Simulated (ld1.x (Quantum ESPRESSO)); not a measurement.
**W: generating and testing a TM potential**

Do these settings give a usable potential? It is generated, then checked for transferability, scattering, ghosts and hardness.

Method: ld1.x (Quantum ESPRESSO) 7.5, LDA (PZ), scalar-relativistic.

### 1 Settings

Typed settings, in words:

| Item | Value |
| --- | --- |
| element | tungsten (W, Z = 74) |
| type | norm-conserving Troullier–Martins (Kleinman–Bylander form) |
| frozen core | [Kr] 4d10 4f14 5s2 |
| valence charge | 12 |
| reference configuration | 5p6 5d4 6s1.5 6p0.5 |
| partial waves | 6s (bound): rc 1.95 bohr; 5p (bound): rc 2.05 bohr; 5d (bound): rc 2.00 bohr; 5f channel at 0.05 Ry: rc 1.95 bohr |
| occupied shells without a wave | 6p |
| local potential | the f channel |
| core correction | a·sin(br)/r model core inside 1.30 bohr |

### 2 The generation run

The input, W.in:

```
 &input
   title='W', zed=74., rel=1, dft='PZ', iswitch=3,
   config='[Xe] 4f14 5d4 5f-2 6s1.5 6p0.5',
   nld=4, rlderiv=2.25, eminld=-5.0, emaxld=5.0, deld=0.02
 /
 &inputp
   pseudotype=2, tm=.true., lloc=3,
   nlcc=.true., rcore=1.30,
   file_pseudopw='W.UPF', file_wfcaegen='ae.wfc', file_wfcncgen='nc.wfc', file_beta='beta', file_chi='chi'
 /
4
6S  1  0   1.50   0.00  1.95  1.95  0.0
5P  2  1   6.00   0.00  2.05  2.05  0.0
5D  3  2   4.00   0.00  2.00  2.00  0.0
5F  4  3  -2.00   0.05  1.95  1.95  0.0
 &test
   configts(1)='5p6 5d4 6s1.5 6p0.5'
 /
```

On the command line:

```bash
$ ld1.x < W.in > W.out
```

What the program wrote to W.out (without the banner and most projector matrices):

```text
     Program LD1 v.7.5
     --------------------------- All-electron run ----------------------------

     W
     scalar relativistic calculation

     atomic number is 74.00
     dft =PZ   lsd =0 sic =0 latt =0  beta=0.20 tr2=1.0E-14
     Exchange-correlation= PZ
                           (   1   1   0   0   0   0   0)
     mesh =1273 r(mesh) =  99.08072 a.u. xmin = -7.00 dx = 0.01250
     1 Ry =  13.60569312 eV, c = 137.03599908

     n l     nl                  e(Ry)          e(Ha)          e(eV)
     1 0     1S 1( 2.00)     -5103.7870     -2551.8935    -69440.5601
     2 0     2S 1( 2.00)      -881.0401      -440.5201    -11987.1614
     2 1     2P 1( 6.00)      -770.7852      -385.3926    -10487.0667
     3 0     3S 1( 2.00)      -202.9193      -101.4597     -2760.8582
     3 1     3P 1( 6.00)      -170.2754       -85.1377     -2316.7149
     4 0     4S 1( 2.00)       -41.8604       -20.9302      -569.5395
     4 1     4P 1( 6.00)       -31.1483       -15.5741      -423.7940
     3 2     3D 1(10.00)      -132.6713       -66.3357     -1805.0853
     5 0     5S 1( 2.00)        -5.8888        -2.9444       -80.1208
     5 1     5P 1( 6.00)        -3.2492        -1.6246       -44.2083
     4 2     4D 1(10.00)       -17.5724        -8.7862      -239.0852
     4 3     4F 1(14.00)        -2.5203        -1.2601       -34.2904
     5 2     5D 1( 4.00)        -0.3982        -0.1991        -5.4179
     6 0     6S 1( 1.50)        -0.4755        -0.2378        -6.4697
     6 1     6P 1( 0.50)        -0.1394        -0.0697        -1.8973

     final scf error:  8.3E-15 reached in  32 iterations

     Etot =  -32266.036599 Ry,  -16133.018299 Ha, -439001.792260 eV

     Ekin =   35550.424078 Ry,   17775.212039 Ha,  483688.160399 eV
     Encl =  -79797.264132 Ry,  -39898.632066 Ha,-1085697.087834 eV
     Eh   =   12607.309994 Ry,    6303.654997 Ha,  171531.190880 eV
     Exc  =    -626.506539 Ry,    -313.253269 Ha,   -8524.055705 eV

     normalization and overlap integrals

     s(1S/1S) =  1.000000  <r> =   0.0184  <r2> =    0.0005  r(max) =   0.0115
     s(2S/2S) =  1.000000  <r> =   0.0776  <r2> =    0.0071  r(max) =   0.0661
     s(2P/2P) =  1.000000  <r> =   0.0695  <r2> =    0.0059  r(max) =   0.0541
     s(3S/3S) =  1.000000  <r> =   0.2012  <r2> =    0.0463  r(max) =   0.1865
     s(3P/3P) =  1.000000  <r> =   0.2014  <r2> =    0.0470  r(max) =   0.1842
     s(4S/4S) =  1.000000  <r> =   0.4498  <r2> =    0.2284  r(max) =   0.4204
     s(4P/4P) =  1.000000  <r> =   0.4783  <r2> =    0.2603  r(max) =   0.4419
     s(3D/3D) =  1.000000  <r> =   0.1824  <r2> =    0.0390  r(max) =   0.1490
     s(5S/5S) =  1.000000  <r> =   1.0662  <r2> =    1.2781  r(max) =   0.9593
     s(5P/5P) =  1.000000  <r> =   1.2489  <r2> =    1.7708  r(max) =   1.0870
     s(4D/4D) =  1.000000  <r> =   0.5116  <r2> =    0.3034  r(max) =   0.4531
     s(4F/4F) =  1.000000  <r> =   0.6077  <r2> =    0.4644  r(max) =   0.4257
     s(5D/5D) =  1.000000  <r> =   2.0432  <r2> =    5.0884  r(max) =   1.5045
     s(6S/6S) =  1.000000  <r> =   3.1228  <r2> =   11.1295  r(max) =   2.6076
     s(6P/6P) =  1.000000  <r> =   4.6328  <r2> =   25.0735  r(max) =   3.6544

     ------------------------ End of All-electron run ------------------------

     --------------------- Generating NC pseudopotential ---------------------

      Generating local pot.: lloc=3, matching radius rcloc =   1.9500

      Computing core charge for nlcc:

       r > 1.31 : true rho core
       r < 1.31 : rho core = a sin(br)/r    a=   5.67  b=   2.04

      Integrated core pseudo-charge :   5.28

      Wfc   6S  rcut= 1.956  Using Troullier-Martins method

      Wfc   5P  rcut= 2.056  Using Troullier-Martins method

      Wfc   5D  rcut= 2.006  Using Troullier-Martins method

     ------------------- End of pseudopotential generation -------------------

     [... the all-electron block is printed once more ...]


     Computing logarithmic derivative in   2.25851
     Computing logarithmic derivative in   2.25851
     Computing the partial wave expansion
     R is outside the sphere for l=    0 j= 0.00
     R is outside the sphere for l=    1 j= 0.00
     R is outside the sphere for l=    2 j= 0.00
       no projector for channel:   3

     ---------------------- Testing the pseudopotential ----------------------

     W
     scalar relativistic calculation

     atomic number is 74.00   valence charge is 12.00
     dft =PZ   lsd =0 sic =0 latt =0  beta=0.20 tr2=1.0E-14
     mesh =1273 r(mesh) =  99.08072 xmin = -7.00 dx = 0.01250

     n l     nl             e AE (Ry)        e PS (Ry)    De AE-PS (Ry)
     2 1     5P   1( 6.00)       -3.24925       -3.24925       -0.00000
     3 2     5D   1( 4.00)       -0.39821       -0.39821        0.00000
     1 0     6S   1( 1.50)       -0.47551       -0.47551       -0.00000
     3 1     6P   1( 0.50)       -0.13945       -0.12232       -0.01713  !

     eps = 2.9E-15  iter = 13

     Etot =  -32266.036599 Ry,  -16133.018299 Ha, -439001.792260 eV
     Etotps =   -98.429741 Ry,     -49.214871 Ha,   -1339.204853 eV

     Ekin =      35.481135 Ry,      17.740567 Ha,     482.745429 eV
     Encl =    -209.345622 Ry,    -104.672811 Ha,   -2848.292295 eV
     Ehrt =      73.119614 Ry,      36.559807 Ha,     994.843029 eV
     Ecxc =     -19.743079 Ry,      -9.871540 Ha,    -268.618274 eV
     (Ecc =      -5.617806 Ry,      -2.808903 Ha,     -76.434150 eV)
     Epseu=      22.058212 Ry,      11.029106 Ha,     300.117258 eV

     ---------------------- End of pseudopotential test ----------------------
```

Wall time 2 s (1 thread, shared host). This counts the later configuration tests of the new file too.

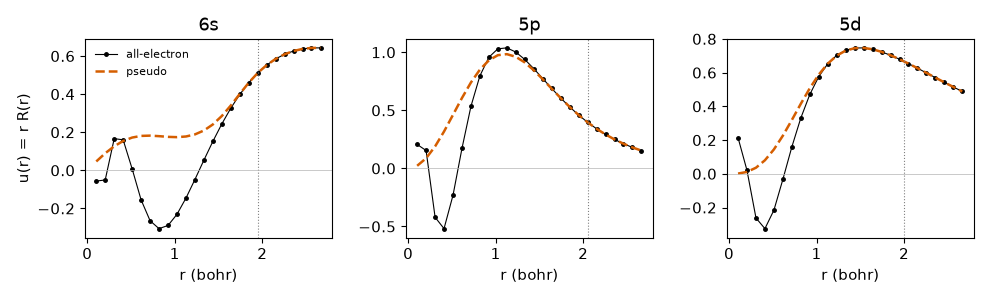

All-electron and pseudo partial waves (6s, 5p, 5d), with the matching radii dotted. The curves join 26 sampled radii, too few to resolve the innermost nodes.

### 3 Configuration tests

The input, W.test.in:

```
 &input
   title='W', zed=74., rel=1, dft='PZ', iswitch=2,
   config='[Xe] 4f14 5d4 5f-2 6s1.5 6p0.5'
 /
 &test
   file_pseudo='W.UPF', nconf=10,
   configts(1)='5p6 5d4 6s1.5 6p0.5',
   configts(2)='5p6 5d4 6s2 6p0',
   configts(3)='5p6 5d4 6s1 6p0',
   configts(4)='5p6 5d4 6s0 6p0',
   configts(5)='5p6 5d4 6s1 6p1',
   configts(6)='5p6 5d5 6s0 6p0',
   configts(7)='5p6 5d4 6s0 6p2',
   configts(8)='5p6 5d3 6s0 6p0',
   configts(9)='5p6 5d4 6s1.5 6p0.5', lsdts(9)=1,
   configts(10)='5p6 5d4 6s2 6p0', lsdts(10)=1
 /
```

On the command line:

```bash
$ ld1.x < W.test.in > W.test.out
```

W.test.out, the pseudopotential blocks:

```text
     ---------------------- Testing the pseudopotential ----------------------

     W
     scalar relativistic calculation

     atomic number is 74.00   valence charge is 12.00
     dft =PZ   lsd =0 sic =0 latt =0  beta=0.20 tr2=1.0E-14
     mesh =1273 r(mesh) =  99.08072 xmin = -7.00 dx = 0.01250

     n l     nl             e AE (Ry)        e PS (Ry)    De AE-PS (Ry)
     2 1     5P   1( 6.00)       -3.24925       -3.24925       -0.00000
     3 2     5D   1( 4.00)       -0.39821       -0.39821        0.00000
     1 0     6S   1( 1.50)       -0.47551       -0.47551       -0.00000
     3 1     6P   1( 0.50)       -0.13945       -0.12232       -0.01713  !

     eps = 5.8E-15  iter = 12

     Etot =  -32266.036599 Ry,  -16133.018299 Ha, -439001.792260 eV
     Etotps =   -98.429741 Ry,     -49.214870 Ha,   -1339.204847 eV

     Ekin =      35.481135 Ry,      17.740567 Ha,     482.745431 eV
     Encl =    -209.345621 Ry,    -104.672811 Ha,   -2848.292281 eV
     Ehrt =      73.119613 Ry,      36.559807 Ha,     994.843017 eV
     Ecxc =     -19.743079 Ry,      -9.871539 Ha,    -268.618273 eV
     (Ecc =      -5.617806 Ry,      -2.808903 Ha,     -76.434150 eV)
     Epseu=      22.058212 Ry,      11.029106 Ha,     300.117258 eV

     ---------------------- End of pseudopotential test ----------------------

     ---------------------- Testing the pseudopotential ----------------------

     W
     [...]
     n l     nl             e AE (Ry)        e PS (Ry)    De AE-PS (Ry)
     2 1     5P   1( 6.00)       -3.18856       -3.18213       -0.00643  !
     3 2     5D   1( 4.00)       -0.34408       -0.33756       -0.00652  !
     1 0     6S   1( 2.00)       -0.43445       -0.42926       -0.00520  !
     3 1     6P   1( 0.00)       -0.10788       -0.09175       -0.01613  !

     eps = 6.6E-16  iter = 10

     Etot =  -32266.202045 Ry,  -16133.101022 Ha, -439004.043264 eV
     Etotps =   -98.602380 Ry,     -49.301190 Ha,   -1341.553730 eV
     dEtot_ae =      -0.165446 Ry
     dEtot_ps =      -0.172640 Ry,   Delta E=       0.007194 Ry

     [...]
     ---------------------- End of pseudopotential test ----------------------

     ---------------------- Testing the pseudopotential ----------------------

     W
     [...]
     n l     nl             e AE (Ry)        e PS (Ry)    De AE-PS (Ry)
     2 1     5P   1( 6.00)       -3.74575       -3.73799       -0.00776  !
     3 2     5D   1( 4.00)       -0.88178       -0.87600       -0.00578  !
     1 0     6S   1( 1.00)       -0.91774       -0.91652       -0.00122
     3 1     6P   1( 0.00)       -0.51435       -0.49200       -0.02235  !

     eps = 6.3E-16  iter =  9

     Etot =  -32265.530750 Ry,  -16132.765375 Ha, -438994.909832 eV
     Etotps =   -97.934151 Ry,     -48.967076 Ha,   -1332.462005 eV
     dEtot_ae =       0.505849 Ry
     dEtot_ps =       0.495590 Ry,   Delta E=       0.010259 Ry

     [...]
     ---------------------- End of pseudopotential test ----------------------

     ---------------------- Testing the pseudopotential ----------------------

     W
     [...]
     n l     nl             e AE (Ry)        e PS (Ry)    De AE-PS (Ry)
     2 1     5P   1( 6.00)       -4.37943       -4.37355       -0.00588  !
     3 2     5D   1( 4.00)       -1.48452       -1.48149       -0.00303
     1 0     6S   1( 0.00)       -1.44383       -1.45102        0.00718  !
     3 1     6P   1( 0.00)       -0.96813       -0.94484       -0.02329  !

     eps = 1.5E-15  iter =  7

     Etot =  -32264.352829 Ry,  -16132.176414 Ha, -438978.883401 eV
     Etotps =   -96.753672 Ry,     -48.376836 Ha,   -1316.400772 eV
     dEtot_ae =       1.683770 Ry
     dEtot_ps =       1.676069 Ry,   Delta E=       0.007702 Ry

     [...]
     ---------------------- End of pseudopotential test ----------------------

     ---------------------- Testing the pseudopotential ----------------------

     W
     [...]
     n l     nl             e AE (Ry)        e PS (Ry)    De AE-PS (Ry)
     2 1     5P   1( 6.00)       -3.30636       -3.31316        0.00680  !
     3 2     5D   1( 4.00)       -0.44864       -0.45505        0.00641  !
     1 0     6S   1( 1.00)       -0.51276       -0.51753        0.00477
     3 1     6P   1( 1.00)       -0.16578       -0.14868       -0.01711  !

     eps = 8.2E-15  iter = 12

     Etot =  -32265.865880 Ry,  -16132.932940 Ha, -438999.469512 eV
     Etotps =   -98.249207 Ry,     -49.124604 Ha,   -1336.748567 eV
     dEtot_ae =       0.170719 Ry
     dEtot_ps =       0.180533 Ry,   Delta E=      -0.009814 Ry

     [...]
     ---------------------- End of pseudopotential test ----------------------

     ---------------------- Testing the pseudopotential ----------------------

     W
     [...]
     n l     nl             e AE (Ry)        e PS (Ry)    De AE-PS (Ry)
     2 1     5P   1( 6.00)       -3.58098       -3.56959       -0.01139  !
     3 2     5D   1( 5.00)       -0.76682       -0.76262       -0.00420
     1 0     6S   1( 0.00)       -0.85495       -0.85857        0.00362
     3 1     6P   1( 0.00)       -0.47400       -0.46204       -0.01197  !

     eps = 8.1E-15  iter =  8

     Etot =  -32265.468144 Ry,  -16132.734072 Ha, -438994.058042 eV
     Etotps =   -97.865222 Ry,     -48.932611 Ha,   -1331.524172 eV
     dEtot_ae =       0.568455 Ry
     dEtot_ps =       0.564519 Ry,   Delta E=       0.003935 Ry

     [...]
     ---------------------- End of pseudopotential test ----------------------

     ---------------------- Testing the pseudopotential ----------------------

     W
     [...]
     n l     nl             e AE (Ry)        e PS (Ry)    De AE-PS (Ry)
     2 1     5P   1( 6.00)       -3.41230       -3.43538        0.02308  !
     3 2     5D   1( 4.00)       -0.54086       -0.56135        0.02049  !
     1 0     6S   1( 0.00)       -0.57855       -0.59294        0.01439  !
     3 1     6P   1( 2.00)       -0.21060       -0.19441       -0.01618  !

     eps = 5.4E-15  iter = 14

     Etot =  -32265.508335 Ry,  -16132.754167 Ha, -438994.604861 eV
     Etotps =   -97.865338 Ry,     -48.932669 Ha,   -1331.525759 eV
     dEtot_ae =       0.528264 Ry
     dEtot_ps =       0.564403 Ry,   Delta E=      -0.036138 Ry

     [...]
     ---------------------- End of pseudopotential test ----------------------

     ---------------------- Testing the pseudopotential ----------------------

     W
     [...]
     n l     nl             e AE (Ry)        e PS (Ry)    De AE-PS (Ry)
     2 1     5P   1( 6.00)       -5.30034       -5.30603        0.00569  !
     3 2     5D   1( 3.00)       -2.31051       -2.31178        0.00127
     1 0     6S   1( 0.00)       -2.10629       -2.12847        0.02218  !
     3 1     6P   1( 0.00)       -1.53902       -1.49817       -0.04085  !

     eps = 3.5E-15  iter =  7

     Etot =  -32262.463559 Ry,  -16131.231779 Ha, -438953.178571 eV
     Etotps =   -94.865232 Ry,     -47.432616 Ha,   -1290.707239 eV
     dEtot_ae =       3.573040 Ry
     dEtot_ps =       3.564508 Ry,   Delta E=       0.008532 Ry

     [...]
     ---------------------- End of pseudopotential test ----------------------

     ---------------------- Testing the pseudopotential ----------------------

     W
     [...]
     n l     nl             e AE (Ry)        e PS (Ry)    De AE-PS (Ry)
     2 1     5P   1( 3.00)       -3.28468       -3.28664        0.00196
     3 2     5D   1( 4.00)       -0.45007       -0.44959       -0.00048
     1 0     6S   1( 1.00)       -0.51656       -0.51552       -0.00104
     3 1     6P   1( 0.50)       -0.16093       -0.14013       -0.02080  !
     2 1     5P   2( 3.00)       -3.14990       -3.14217       -0.00772  !
     3 2     5D   2( 0.00)       -0.28248       -0.28187       -0.00061
     1 0     6S   2( 0.50)       -0.38498       -0.38900        0.00402
     3 1     6P   2( 0.00)       -0.09178       -0.08435       -0.00743  !

     eps = 7.8E-15  iter = 25

     Etot =  -32266.224199 Ry,  -16133.112100 Ha, -439004.344694 eV
     Etotps =   -98.616520 Ry,     -49.308260 Ha,   -1341.746105 eV
     dEtot_ae =      -0.187600 Ry
     dEtot_ps =      -0.186779 Ry,   Delta E=      -0.000821 Ry

     [...]
     ---------------------- End of pseudopotential test ----------------------

     ---------------------- Testing the pseudopotential ----------------------

     W
     [...]
     n l     nl             e AE (Ry)        e PS (Ry)    De AE-PS (Ry)
     2 1     5P   1( 3.00)       -3.22803       -3.22314       -0.00489
     3 2     5D   1( 4.00)       -0.39529       -0.38834       -0.00695  !
     1 0     6S   1( 1.00)       -0.46860       -0.46302       -0.00557  !
     3 1     6P   1( 0.00)       -0.12267       -0.10324       -0.01943  !
     2 1     5P   2( 3.00)       -3.09942       -3.08522       -0.01420  !
     3 2     5D   2( 0.00)       -0.25156       -0.24316       -0.00839  !
     1 0     6S   2( 1.00)       -0.37729       -0.37282       -0.00447
     3 1     6P   2( 0.00)       -0.08560       -0.07471       -0.01089  !

     eps = 4.4E-15  iter = 29

     Etot =  -32266.344182 Ry,  -16133.172091 Ha, -439005.977145 eV
     Etotps =   -98.746449 Ry,     -49.373224 Ha,   -1343.513879 eV
     dEtot_ae =      -0.307583 Ry
     dEtot_ps =      -0.316708 Ry,   Delta E=       0.009125 Ry

     [...]
     ---------------------- End of pseudopotential test ----------------------
```

Excitation and ionisation energies from 5p6 5d4 6s1.5 6p0.5, with the error of the potential. Spin-polarised rows fill open shells by Hund's rule and count from the unpolarised reference.

```tsv
valence configuration	charge	ΔE all-electron (eV)	error AE − PS (meV)
5p6 5d4 6s2 6p0	0	-2.251	+98
5p6 5d4 6s1 6p0	+1	6.882	+140
5p6 5d4 6s0 6p0	+2	22.909	+105
5p6 5d4 6s1 6p1	0	2.323	-134
5p6 5d5 6s0 6p0	+1	7.734	+54
5p6 5d4 6s0 6p2	0	7.187	-492
5p6 5d3 6s0 6p0	+3	48.614	+116
5p6 5d4 6s1.5 6p0.5 (spin-polarised)	0	-2.552	-11
5p6 5d4 6s2 6p0 (spin-polarised)	0	-4.185	+124
```

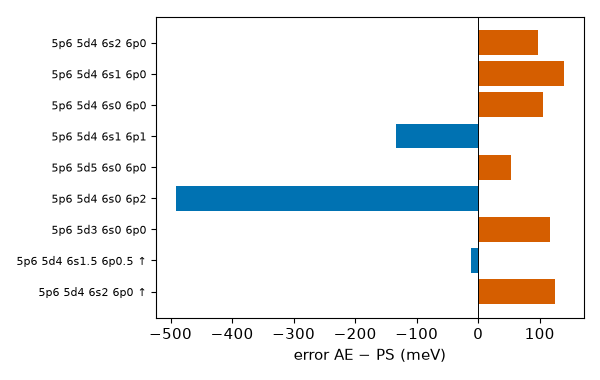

Error of the potential in each test configuration; ↑ marks spin-polarised tests.

### 4 Logarithmic derivatives

Taken from the files of the generation run. The phase is arctan(r·u′/u) with u = r·R, unwrapped, with energies in Ry. A pole is an energy at which the radial function vanishes at the test radius. The pseudo phase is shifted by a multiple of π to meet the all-electron one at the reference energy. Levels narrower than the energy grid can be missing from the poles. The last column is the largest difference on the grid between −1 and +1 Ry.

| channel | radius (bohr) | reference (Ry) | poles AE | poles PS | window around the reference with phases within 0.05 rad (Ry) | largest difference near zero (rad) |
| --- | --- | --- | --- | --- | --- | --- |
| s | 2.26 | -0.48 | 4.42 | 0.72 | below -0.1 | 1.453 |
| p | 2.26 | -3.25 | -2.95 | -2.94 | below -0.3 | 0.239 |
| d | 2.26 | -0.40 | 0.82 | 0.90 | below 2.3 | 0.017 |
| f | 2.26 | 0.05 | -2.50 | 3.75 | -2.4 to 1.4 | 0.011 |

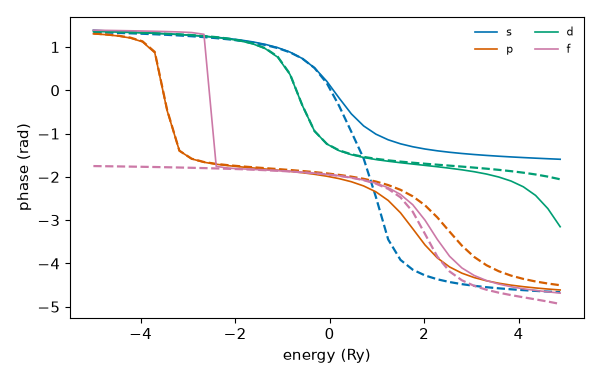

All-electron (solid) and pseudo (dashed) phases against energy.

### 5 Plane-wave convergence, by spherical Bessel functions

This step uses the generator's waves and projectors in a separate script. Basis: spherical Bessel functions vanishing at 20 bohr, q² up to the cutoff; potential fixed at the reference.

All-electron valence levels (Ry): 6s -0.4755, 5p -3.2492, 6p -0.1394, 5d -0.3982. The lowest levels of each channel (Ry) by cutoff; the last column sums, over occupied levels, occupation times the distance from the level at 400 Ry. A positive value is a state of the box, at any cutoff.

| cutoff (Ry) | s #1 | s #2 | p #1 | p #2 | d #1 | f #1 | Σ f·Δε (mRy) |
| --- | --- | --- | --- | --- | --- | --- | --- |
| 8 | -1.3449 | -0.2011 | -2.4879 | -0.0957 | -0.0408 | 0.0949 | 6424.7 |
| 12 | -4.0531 | -0.4306 | -3.0382 | -0.1174 | -0.1634 | 0.0949 | 2277.3 |
| 15 | -5.3406 | -0.4569 | -3.1956 | -0.1216 | -0.2490 | 0.0949 | 949.4 |
| 21 | -7.5801 | -0.4737 | -3.2449 | -0.1222 | -0.3753 | 0.0949 | 123.1 |
| 25 | -8.1088 | -0.4741 | -3.2488 | -0.1222 | -0.3897 | 0.0949 | 41.1 |
| 35 | -8.9240 | -0.4747 | -3.2491 | -0.1223 | -0.3983 | 0.0949 | 4.1 |
| 40 | -9.0912 | -0.4750 | -3.2492 | -0.1223 | -0.3985 | 0.0949 | 2.3 |
| 50 | -9.2108 | -0.4751 | -3.2493 | -0.1223 | -0.3985 | 0.0949 | 1.2 |
| 55 | -9.2274 | -0.4753 | -3.2493 | -0.1224 | -0.3985 | 0.0949 | 0.9 |
| 70 | -9.2374 | -0.4755 | -3.2494 | -0.1224 | -0.3985 | 0.0949 | 0.4 |
| 400 | -9.2407 | -0.4758 | -3.2494 | -0.1224 | -0.3985 | 0.0949 | 0.0 |

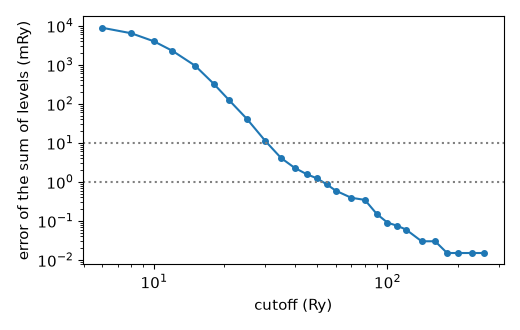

Occupation-weighted error of the valence levels against the cutoff; the dotted lines mark 10 and 1 mRy.

The sum stays within 10 mRy from 35 Ry and within 1 mRy from 55 Ry. The sum leaves out empty levels, which can need more. Ghost test: ghost state, bound below the all-electron valence or empty levels of the same l: s at -125.7 eV.

### 6 What came out

| quantity | value |
| --- | --- |
| cutoffs for 10 and 1 mRy, occupied levels | 35 Ry and 55 Ry |
| bound ghosts | s at -125.73 eV |
| largest miss of a reference level | 233 meV (6p) |
| largest test error (AE − PS), unpolarised tests | -492 meV, for 5p6 5d4 6s0 6p2 |
| largest phase difference near zero energy, channels read | 1.453 rad |

In words: A bound ghost (s) makes it unfit for use: electrons can fall into a state that the atom doesn't have. Already in the reference configuration the 6p level is off by 233 meV; it has no partial wave or projector of its own. By total energies transferability is poor: the largest error is 492 meV on 7.2 eV, for 5p6 5d4 6s0 6p2. The potential is soft on the atom at that tolerance: the looser tolerance needs 35 Ry. Of the channels read, s scatters worst near zero energy, by up to 1.45 rad. In the s channel the atom's pole at 4.42 Ry sits lower, at 0.72 Ry, in the pseudo curve. Note that the frozen 4f shell (-34 eV) lies no deeper than the valence 5p shell (-44 eV). All of this concerns the isolated atom, not yet a solid.
